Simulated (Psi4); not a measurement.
# C2H4Si (ethynylsilane) at B3LYP/6-31G(d) (spherical functions)

What is the vertical ionisation energy of C2H4Si (ethynylsilane) at B3LYP/6-31G* (spherical functions)? 

Program for the calculation: Psi4 1.11.

## (1) The system as given

C2H4Si: 7 atoms, total charge 0, spin state singlet. SMILES: `C#C[SiH3]`. Geometry: relaxed at PBE0-D4/def2-TZVP.

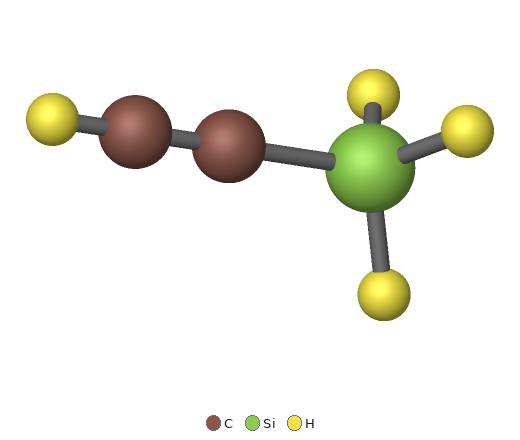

The structure, seen from a chosen angle (carbon brown, silicon green, hydrogen yellow).

## (2) A single-point energy at B3LYP/6-31G(d) (spherical functions)

File c2h4si.inp:

```
memory 1600 mb

molecule molecule1 {
  0 1
  C     -0.580700    -1.871400     0.172200
  C     -0.218500    -0.726500     0.062400
  Si     0.329800     1.004300    -0.103800
  H     -0.901000    -2.883500     0.269300
  H     -0.094500     1.528300    -1.425000
  H     -0.281700     1.818100     0.974900
  H      1.807900     1.062900     0.004400
  units angstrom
  symmetry c1
  no_reorient
  no_com
}

set puream true
set e_convergence 1e-09
set d_convergence 1e-08
set scf_type pk
set dft_radial_points 99
set dft_spherical_points 590

e_tot = energy("b3lyp/6-31G*")
```

On the command line:

```bash
$ psi4 -i c2h4si.inp -o c2h4si.out -n 1
```

c2h4si.out:

```text
Psi4 1.11 release

   => Loading Basis Set <=

    Name: 6-31G*
    Role: ORBITAL
    Keyword: BASIS

         ---------------------------------------------------------
                                   SCF
                              RKS Reference
                        1 Threads,   1525 MiB Core
         ---------------------------------------------------------

  ==> Geometry <==

    Molecular point group: c1
    Full point group: C1

    Geometry (in Angstrom), charge = 0, multiplicity = 1:

       Center              X                  Y                   Z               Mass
    ------------   -----------------  -----------------  -----------------  -----------------
         C           -0.580700000000    -1.871400000000     0.172200000000    12.000000000000
         C           -0.218500000000    -0.726500000000     0.062400000000    12.000000000000
         SI           0.329800000000     1.004300000000    -0.103800000000    27.976926534650
         H           -0.901000000000    -2.883500000000     0.269300000000     1.007825032230
         H           -0.094500000000     1.528300000000    -1.425000000000     1.007825032230
         H           -0.281700000000     1.818100000000     0.974900000000     1.007825032230
         H            1.807900000000     1.062900000000     0.004400000000     1.007825032230

  Running in c1 symmetry.

  Rotational constants: A =      2.84061  B =      0.16139  C =      0.16137 [cm^-1]
  Rotational constants: A =  85159.28475  B =   4838.29572  C =   4837.84668 [MHz]
  Nuclear repulsion =   83.047890735857266

  Charge       = 0
  Multiplicity = 1
  Electrons    = 30
  Nalpha       = 15
  Nbeta        = 15

  ==> Algorithm <==

  SCF Algorithm Type is PK.
  DIIS enabled.
  MOM disabled.
  Fractional occupation disabled.
  Guess Type is SAD.
  Energy threshold   = 1.00e-09
  Density threshold  = 1.00e-08
  Integral threshold = 1.00e-12

  ==> Primary Basis <==

  Basis Set: 6-31G*
    Blend: 6-31G*
    Number of shells: 28
    Number of basis functions: 54
    Number of Cartesian functions: 57
    Spherical Harmonics?: true
    Max angular momentum: 2

  ==> DFT Potential <==

   => LibXC <=

    Version 7.1.2

   => Composite Functional: B3LYP <=

    B3LYP Hyb-GGA Exchange-Correlation Functional

    Deriv               =              1
    GGA                 =           TRUE
    Meta                =          FALSE

    Exchange Hybrid     =           TRUE
    MP2 Hybrid          =          FALSE

   => Exchange Functionals <=

    0.0800   Slater exchange
    0.7200         Becke 88

   => Exact (HF) Exchange <=

    0.2000               HF

   => Correlation Functionals <=

    0.1900   Vosko, Wilk & Nusair (VWN5_RPA)
    0.8100   Lee, Yang & Parr

   => LibXC Density Thresholds  <==

    XC_HYB_GGA_XC_B3LYP:  1.00E-15

   => Molecular Quadrature <=

    Radial Scheme          =       TREUTLER
    Pruning Scheme         =           NONE
    Nuclear Scheme         =       TREUTLER

    Blocking Scheme        =         OCTREE
    BS radius alpha        =              1
    Pruning alpha          =              1
    Radial Points          =             99
    Spherical Points       =            590
    Total Points           =         390417
    Total Blocks           =           2821
    Max Points             =            256
    Max Functions          =             54
    Weights Tolerance      =       1.00E-15

  ==> Integral Setup <==

  Using in-core PK algorithm.
   Calculation information:
      Number of atoms:                   7
      Number of AO shells:              28
      Number of primitives:             73
      Number of atomic orbitals:        57
      Number of basis functions:        54

      Integral cutoff                 1.00e-12
      Number of threads:                 1

  Performing in-core PK
  Using 2206710 doubles for integral storage.
  We computed 77130 shell quartets total.
  Whereas there are 82621 unique shell quartets.

  ==> DiskJK: Disk-Based J/K Matrices <==

    J tasked:                  Yes
    K tasked:                  Yes
    wK tasked:                  No
    Memory [MiB]:              621
    Schwarz Cutoff:          1E-12

  Cached 100.0% of DFT collocation blocks in 0.511 [GiB].

  Minimum eigenvalue in the overlap matrix is 8.8998047980E-04.
  Reciprocal condition number of the overlap matrix is 2.2019256755E-04.
    Using symmetric orthogonalization.

  ==> Pre-Iterations <==

  SCF Guess: Superposition of Atomic Densities via on-the-fly atomic UHF (no occupation information).

   -------------------------
    Irrep   Nso     Nmo
   -------------------------
     A         54      54
   -------------------------
    Total      54      54
   -------------------------

  ==> Iterations <==

                        Total Energy        Delta E     RMS |[F,P]|

   @RKS iter SAD:  -367.38219909912766   -3.67382e+02   0.00000e+00
   @RKS iter   1:  -367.86825752411806   -4.86058e-01   9.53063e-03 ADIIS/DIIS
   @RKS iter   2:  -367.82392860500886    4.43289e-02   1.08188e-02 ADIIS/DIIS
   @RKS iter   3:  -368.01605730429509   -1.92129e-01   3.54946e-03 ADIIS/DIIS
   @RKS iter   4:  -368.03415532768724   -1.80980e-02   9.34905e-04 ADIIS/DIIS
   @RKS iter   5:  -368.03554691255374   -1.39158e-03   1.35631e-04 ADIIS/DIIS
   @RKS iter   6:  -368.03558615094079   -3.92384e-05   2.05417e-05 DIIS
   @RKS iter   7:  -368.03558696234182   -8.11401e-07   3.25122e-06 DIIS
   @RKS iter   8:  -368.03558698034453   -1.80027e-08   3.36244e-07 DIIS
   @RKS iter   9:  -368.03558698053405   -1.89516e-10   1.64044e-08 DIIS
   @RKS iter  10:  -368.03558698053467   -6.25278e-13   1.65871e-09 DIIS
  Energy and wave function converged.

  ==> Post-Iterations <==

   Electrons on quadrature grid:
      Ntotal   =   30.0000000051 ; deviation = 5.098e-09

    Orbital Energies [Eh]
    ---------------------

    Doubly Occupied:

       1A    -66.126406     2A    -10.190350     3A    -10.171967
       4A     -5.289260     5A     -3.647480     6A     -3.646691
       7A     -3.646691     8A     -0.746018     9A     -0.583091
      10A     -0.526106    11A     -0.401108    12A     -0.363430
      13A     -0.363414    14A     -0.283296    15A     -0.283294

    Virtual:

      16A      0.009003    17A      0.009008    18A      0.041402
      19A      0.115890    20A      0.115905    21A      0.116175
      22A      0.132103    23A      0.200877    24A      0.234043
      25A      0.234047    26A      0.281784    27A      0.463956
      28A      0.534311    29A      0.534316    30A      0.591757
      31A      0.591764    32A      0.667326    33A      0.667330
      34A      0.680178    35A      0.768408    36A      0.779243
      37A      0.779244    38A      0.934034    39A      1.035200
      40A      1.044098    41A      1.136895    42A      1.136964
      43A      1.258833    44A      1.534943    45A      1.547138
      46A      1.547138    47A      1.566164    48A      1.566165
      49A      1.940368    50A      1.940368    51A      2.475628
      52A      2.518099    53A      2.518100    54A      3.179176

    Final Occupation by Irrep:
              A
    DOCC [    15 ]
    NA   [    15 ]
    NB   [    15 ]

  @RKS Final Energy:  -368.03558698053467

   => Energetics <=

    Nuclear Repulsion Energy =             83.0478907358572656
    One-Electron Energy =                -670.4544080553100684
    Two-Electron Energy =                 246.1822210749126612
    DFT Exchange-Correlation Energy =     -26.8112907359944579
    Empirical Dispersion Energy =           0.0000000000000000
    VV10 Nonlocal Energy =                  0.0000000000000000
    Total Energy =                       -368.0355869805346742

Computation Completed

Properties will be evaluated at   0.000000,   0.000000,   0.000000 [a0]

Properties computed using the SCF density matrix

 Multipole Moments:

 ------------------------------------------------------------------------------------
     Multipole            Electronic (a.u.)      Nuclear  (a.u.)        Total (a.u.)
 ------------------------------------------------------------------------------------

 L = 1.  Multiply by 2.5417464519 to convert [e a0] to [Debye]
 Dipole X            :         -0.7214610            0.6665064           -0.0549546
 Dipole Y            :         -0.1714519           -0.0026456           -0.1740975
 Dipole Z            :          0.4362978           -0.4195192            0.0167786
 Magnitude           :                                                    0.1833343

 ------------------------------------------------------------------------------------

	total time  =          7 seconds =       0.12 minutes

    Psi4 run time: 0:00:07.53
```

Run time: 9 s. Hardware: 1 thread of AMD EPYC 7R43 (Zen 3), shared host; peak memory 0.77 GiB.

(Continued in part 2 of 2.)
